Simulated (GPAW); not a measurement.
# Work function of honeycomb GeSe monolayer at several levels, part 2 of 2

Aim: the work function of both faces of honeycomb GeSe monolayer, and its spread over functionals and bases. Where a layer proves gapped, the work function hangs on where the smearing puts the Fermi level, and the band edges take its place.

GPAW 26.7.0; GPAW, PAW setups; layer in a repeated cell with vacuum, relaxation of atoms and in-plane cell (the session's first sound run).

So far, upper work function (eV): step 3 (the slab's potential, PBE, GPAW) 4.52; step 4 (RPBE) 4.37; step 5 (GPAW, PAW setups) 5.22; step 6 (LDA) 4.72; step 7 (revPBE) 4.38.

### Step 8. OptPBE vdW: xc = "optPBE-vdW"

Level of this step: GPAW, PAW setups; slab in vacuum (GPAW).

The same geometry under optPBE-vdW, to see how far the functional moves the levels against the vacuum (the van der Waals functionals take revPBE setups).

The input, run.py:

```python
import json
import numpy as np
from ase import Atoms
from gpaw import GPAW, PW

slab = Atoms(
    ['Se', 'Ge'],
    positions=[
        [1.83375, 1.05872, 9.00000],
        [-0.00000, 2.11743, 10.44662]],
    cell=[[3.6675, 0.0, 0.0], [-1.83375, 3.17614, 0.0], [0.0, 0.0, 19.4466]],
    pbc=[True, True, False])

slab.calc = GPAW(mode=PW(400), xc='optPBE-vdW', kpts={'size': (9, 9, 1), 'gamma': True},
                 occupations={'name': 'fermi-dirac', 'width': 0.05}, nbands='200%',
                 convergence={'density': 1e-05}, maxiter=200,
                 poissonsolver={'dipolelayer': 'xy'},
                 symmetry={'tolerance': 1e-3}, txt='slab.txt')
result = {}
energy = slab.get_potential_energy()
fermi = slab.calc.get_fermi_level()
v = slab.calc.get_electrostatic_potential().mean((0, 1)) - fermi
n = slab.calc.get_pseudo_density().mean((0, 1))
L = slab.cell[2, 2]
z = np.arange(len(v)) * L / len(v)
low, high = slab.positions[:, 2].min(), slab.positions[:, 2].max()
below, above = np.interp([low - 6.8, high + 6.8], z, v)
slopes = [np.interp(x, z, np.gradient(v, z)) for x in (low - 6.8, high + 6.8)]
eps = np.array([[slab.calc.get_eigenvalues(k, s) for k in range(len(slab.calc.get_ibz_k_points()))]
                for s in range(slab.calc.get_number_of_spins())]) - fermi
top, bottom = eps[eps < 0].max(), eps[eps > 0].min()
dipole = slab.get_dipole_moment()[2]
print(f'energy {energy:.4f} eV, Fermi level {fermi:.4f} eV, dipole {dipole:.5f} e A')
print(f'potential 6.8 A off the faces, from the Fermi level: lower {below:.4f} eV, upper {above:.4f} eV')
print(f'slope of the potential there: lower {slopes[0]:.5f}, upper {slopes[1]:.5f} eV/A')
print(f'nearest levels on the mesh: {top:.4f} and {bottom:.4f} eV')
print('magnetic moment', round(slab.get_magnetic_moment(), 3))
result.update(energy=energy, fermi=fermi, dipole=dipole, below=below, above=above, slopes=slopes, edges=[top, bottom],
              z=z.tolist(), v=v.tolist(), n=n.tolist(), positions=slab.positions.tolist(),
              forces=slab.get_forces(apply_constraint=False).tolist(), moments=slab.get_magnetic_moments().tolist())
json.dump(result, open('result.json', 'w'))
```

Started as:

```
> OMP_NUM_THREADS=1 OPENBLAS_NUM_THREADS=1 python run.py
```

The program printed:

```text
energy -31.4383 eV, Fermi level -2.5653 eV, dipole 0.03385 e A
potential 6.8 A off the faces, from the Fermi level: lower 5.0792 eV, upper 4.5636 eV
slope of the potential there: lower -0.00011, upper 0.00011 eV/A
nearest levels on the mesh: -1.2364 and 1.1076 eV
magnetic moment 0.0
```

Run time: 19 s. Hardware: 1 thread of Intel Xeon at 2.60GHz (Ice Lake), shared host; peak memory 0.33 GiB.

Numbers from this step:

```yaml
dipole_along_the_normal: 0.03385 e·Å
levels_nearest_the_fermi_level_on_the_mesh: -1.236, 1.108 eV from the Fermi level
upper_work_function: 4.564 eV
lower_work_function: 5.079 eV
upper_ionisation_energy: 5.800 eV
```

The highest filled level lies 1.24 eV under the Fermi level, so the ionisation energy from the upper face is 4.564 + 1.24 = 5.800 eV, against 5.605 eV in the base run.

### Step 9. Real-space grid: mode = "fd"

A real-space grid is a second complete basis, so it checks the plane-wave result.

Edit run.py of step 8 so:

```diff
@@ -3,3 +3,3 @@
 from ase import Atoms
-from gpaw import GPAW, PW
+from gpaw import GPAW
 
@@ -13,3 +13,3 @@
 
-slab.calc = GPAW(mode=PW(400), xc='optPBE-vdW', kpts={'size': (9, 9, 1), 'gamma': True},
+slab.calc = GPAW(mode='fd', h=0.18, xc='PBE', kpts={'size': (9, 9, 1), 'gamma': True},
                  occupations={'name': 'fermi-dirac', 'width': 0.05}, nbands='200%',
```

The program printed:

```text
energy -8.3260 eV, Fermi level -4.7219 eV, dipole 0.03053 e A
potential 6.8 A off the faces, from the Fermi level: lower 4.9591 eV, upper 4.4848 eV
slope of the potential there: lower -0.00000, upper 0.00000 eV/A
nearest levels on the mesh: -1.1191 and 1.1803 eV
magnetic moment 0.0
```

Run time: 23 s. Hardware: 1 thread; peak memory 0.24 GiB.

This step gave:

* dipole along the normal: 0.03053 e·Å
* levels nearest the Fermi level on the mesh: -1.119, 1.180 eV from the Fermi level
* upper work function: 4.485 eV
* lower work function: 4.959 eV
* upper ionisation energy: 5.604 eV

The electrostatic potential energy of an electron (without an applied field's), less the Fermi level, planar mean by z:

| z (Å) | electrostatic potential energy of an electron (without an applied field's), less the Fermi level, planar mean (eV) |
| --- | --- |
| 0 | 4.72 |
| 2 | 4.96 |
| 4 | 4.96 |
| 6 | 4.95 |
| 8 | 2.65 |
| 10 | -7.44 |
| 12 | 3.84 |
| 14 | 4.48 |
| 16 | 4.48 |
| 18 | 4.48 |

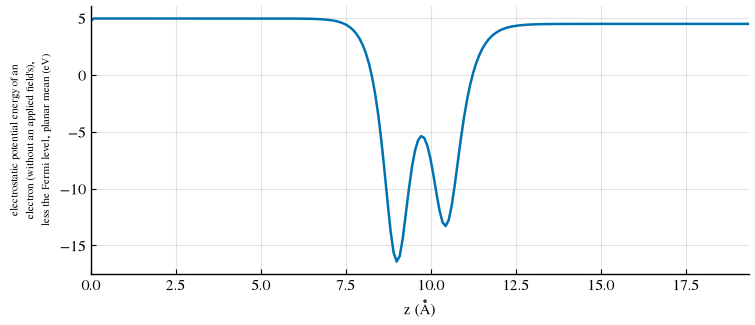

Electrostatic potential energy of an electron (without an applied field's), less the Fermi level, planar mean, plotted against z.

The highest filled level lies 1.12 eV under the Fermi level, so the ionisation energy from the upper face is 4.485 + 1.12 = 5.604 eV, against 5.605 eV in the base run.

### Step 10. Atomic orbitals: mode = "lcao"

Atom-centred orbitals end a few angstrom from the surface, which tests how much the density's tail matters.

Edit run.py of step 9 so:

```diff
@@ -13,4 +13,4 @@
 
-slab.calc = GPAW(mode='fd', h=0.18, xc='PBE', kpts={'size': (9, 9, 1), 'gamma': True},
-                 occupations={'name': 'fermi-dirac', 'width': 0.05}, nbands='200%',
+slab.calc = GPAW(mode='lcao', basis='dzp', h=0.18, xc='PBE', kpts={'size': (9, 9, 1), 'gamma': True},
+                 occupations={'name': 'fermi-dirac', 'width': 0.05}, nbands='120%',
                  convergence={'density': 1e-05}, maxiter=200,
```

The program printed:

```text
energy -7.9504 eV, Fermi level -4.3767 eV, dipole 0.02446 e A
potential 6.8 A off the faces, from the Fermi level: lower 4.5667 eV, upper 4.1868 eV
slope of the potential there: lower -0.00000, upper -0.00000 eV/A
nearest levels on the mesh: -1.2690 and 1.0823 eV
magnetic moment 0.0
```

The job ended after 14 s (1 thread; peak memory 0.2 GiB).

This step gave:

```yaml
dipole_along_the_normal: 0.02446 e·Å
levels_nearest_the_fermi_level_on_the_mesh: -1.269, 1.082 eV from the Fermi level
upper_work_function: 4.187 eV
lower_work_function: 4.567 eV
upper_ionisation_energy: 5.456 eV
```

Table of electrostatic potential energy of an electron (without an applied field's), less the Fermi level, planar mean by z:

| z (Å) | electrostatic potential energy of an electron (without an applied field's), less the Fermi level, planar mean (eV) |
| --- | --- |
| 0 | 4.38 |
| 2 | 4.57 |
| 4 | 4.57 |
| 6 | 4.57 |
| 8 | 2.45 |
| 10 | -7.86 |
| 12 | 3.67 |
| 14 | 4.19 |
| 16 | 4.19 |
| 18 | 4.19 |

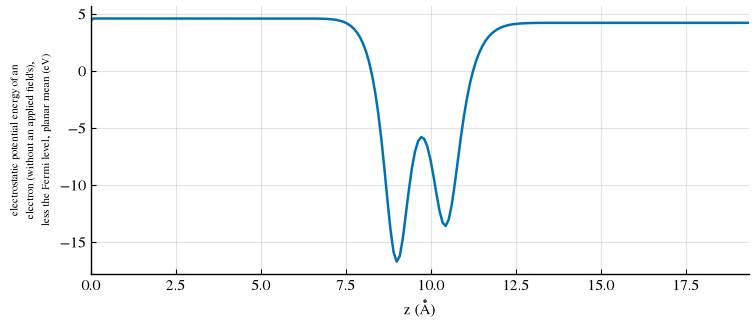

Electrostatic potential energy of an electron (without an applied field's), less the Fermi level, planar mean against z.

The highest filled level lies 1.27 eV under the Fermi level, so the ionisation energy from the upper face is 4.187 + 1.27 = 5.456 eV, against 5.605 eV in the base run.

### Step 11. All levels side by side

Times are for 1 thread of Intel Xeon at 2.60GHz (Ice Lake), shared host. The runs compared:

| no. | run | upper ionisation energy (eV) | time | memory (GiB) |
| --- | --- | --- | --- | --- |
| 1 | pw | 5.605 | 9.9 s | 0.18 |
| 2 | RPBE | 5.519 | 10 s | 0.18 |
| 3 | vdW DF2 | 5.895 | 23 s | 0.33 |
| 4 | LDA | 5.819 | 10 s | 0.17 |
| 5 | revPBE | 5.516 | 9.9 s | 0.18 |
| 6 | optPBE vdW | 5.800 | 19 s | 0.33 |
| 7 | fd | 5.604 | 23 s | 0.24 |
| 8 | lcao | 5.456 | 14 s | 0.2 |

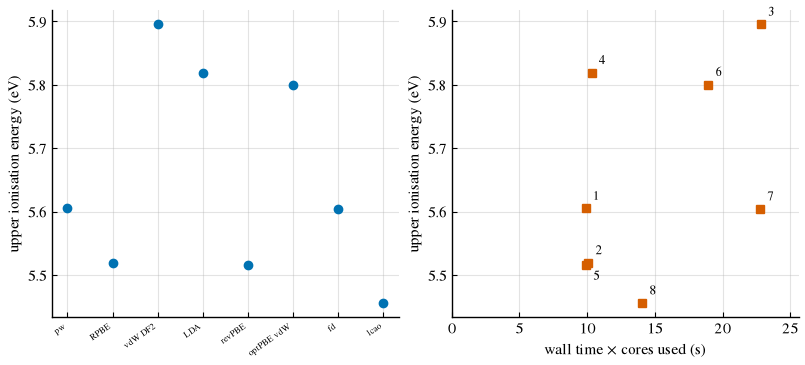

The series as plots; the last panel sets the first result against cost, with the runs numbered as in the table.

### Step 12. Side by side

Results and costs are gathered.

This step: comparison of work functions, dipole and cost (GPAW 26.7.0).

Ladder, by row:

| step | code | work function, upper (eV) | work function, lower (eV) | dipole (e Å) | wall time (s) | peak memory (GiB) | threads |
| --- | --- | --- | --- | --- | --- | --- | --- |
| pw | GPAW | 4.517 | 4.993 | 0.03126 | 9.9 | 0.18 | 1 |
| RPBE | GPAW | 4.375 | 4.844 | 0.03086 | 10.07 | 0.18 | 1 |
| vdW-DF2 | GPAW | 5.221 | 5.792 | 0.0374 | 22.87 | 0.33 | 1 |
| LDA | GPAW | 4.717 | 5.222 | 0.03321 | 10.34 | 0.17 | 1 |
| revPBE | GPAW | 4.378 | 4.845 | 0.03073 | 9.92 | 0.18 | 1 |
| optPBE-vdW | GPAW | 4.564 | 5.079 | 0.03385 | 18.95 | 0.33 | 1 |
| fd | GPAW | 4.485 | 4.959 | 0.03053 | 22.77 | 0.24 | 1 |
| lcao | GPAW | 4.187 | 4.567 | 0.02446 | 14.08 | 0.2 | 1 |

### Step 13. A changed run

One more run, with changed settings.

This step: GPAW, PAW setups; slab in vacuum (GPAW 26.7.0).

Edit run.py of step 10 so:

```diff
@@ -3,3 +3,4 @@
 from ase import Atoms
-from gpaw import GPAW
+from gpaw import GPAW, PW
+from gpaw.external import ConstantElectricField
 
@@ -11,8 +12,8 @@
     cell=[[3.6675, 0.0, 0.0], [-1.83375, 3.17614, 0.0], [0.0, 0.0, 19.4466]],
-    pbc=[True, True, False])
+    pbc=[True, True, True])
 
-slab.calc = GPAW(mode='lcao', basis='dzp', h=0.18, xc='PBE', kpts={'size': (9, 9, 1), 'gamma': True},
-                 occupations={'name': 'fermi-dirac', 'width': 0.05}, nbands='120%',
-                 convergence={'density': 1e-05}, maxiter=200,
-                 poissonsolver={'dipolelayer': 'xy'},
+slab.calc = GPAW(mode=PW(400), xc='PBE', kpts={'size': (9, 9, 1), 'gamma': True},
+                 occupations={'name': 'fermi-dirac', 'width': 0.05}, nbands='200%',
+                 convergence={'density': 1e-05}, maxiter=75,
+                 external=ConstantElectricField(0.1, [0, 0, 1]),
                  symmetry={'tolerance': 1e-3}, txt='slab.txt')
```

The program printed:

```text
energy -8.3767 eV, Fermi level -2.4699 eV, dipole 0.07070 e A
potential 6.8 A off the faces, from the Fermi level: lower 4.8116 eV, upper 4.5631 eV
slope of the potential there: lower 0.05637, upper 0.05658 eV/A
nearest levels on the mesh: -1.1354 and 1.1655 eV
magnetic moment 0.0
```

Wall time 31 s (1 thread); peak memory 0.22 GiB.

The run finished. A setting was moved off its sound value on purpose, so it serves as a test and not as the result.

The fault put into the input: a field without a dipole layer in a repeating cell (field = 0.1, dipole = false and pbc_z = true).

Side by side:

| quantity | this run | sound run | difference |
| --- | --- | --- | --- |
| dipole along the normal (e·Å) | 0.070704 | 0.031265 | 0.0394 |

The two runs differ clearly in the dipole along the normal: 0.0707 e·Å against 0.0313 e·Å.

### Step 14. Outcome

| Property | Result |
| --- | --- |
| work function, upper and lower face (Fermi level placed in the gap by the smearing) | 4.517 and 4.993 eV |
| ionisation energy from the upper face (highest filled level on the mesh) | 5.61 eV |
| electron affinity from the upper face (lowest empty Kohn-Sham level on the mesh) | 3.31 eV |
| dipole along the normal | 0.0313 e Å |

**Reading.** With plane waves and PBE the ionisation energy from the upper face is 5.61 eV and the Kohn-Sham electron affinity 3.31 eV. The two faces differ by 0.48 eV, the step that the slab's dipole makes (e p/(ε0 A) gives 0.49 eV), so the dipole layer is needed. The levels nearest the Fermi level on the mesh lie 2.30 eV apart, so the slab is gapped there: the smearing puts the Fermi level inside the gap, and from either face the ionisation energy is the work function plus 1.1 eV. Both are Kohn-Sham levels on the mesh, and semilocal gaps are too small, so the affinity tends to come out too large and the ionisation energy too small. Work functions of a gapped slab move with the place of the Fermi level in the gap; over the runs without a planted fault the highest filled level on the mesh lies 5.46 (lcao) to 5.90 eV (vdW-DF2) under the upper vacuum level. The relaxation of atoms and cell ran in a fully periodic cell without the dipole layer, so the atoms of this polar layer felt a small spurious field. The layer's cell and atoms come from the relaxation; spin-orbit coupling and temperature are left out.

[Logs are printed without paths, hosts, clocks, repeated set-up lines and the standing remarks that a program may print on its own settings, such as how far it seeks lower states.]

[Hosts, paths, dates, database ids (printed as entryN), source tags and the programs' standing remarks are cut or masked in the printed files.]
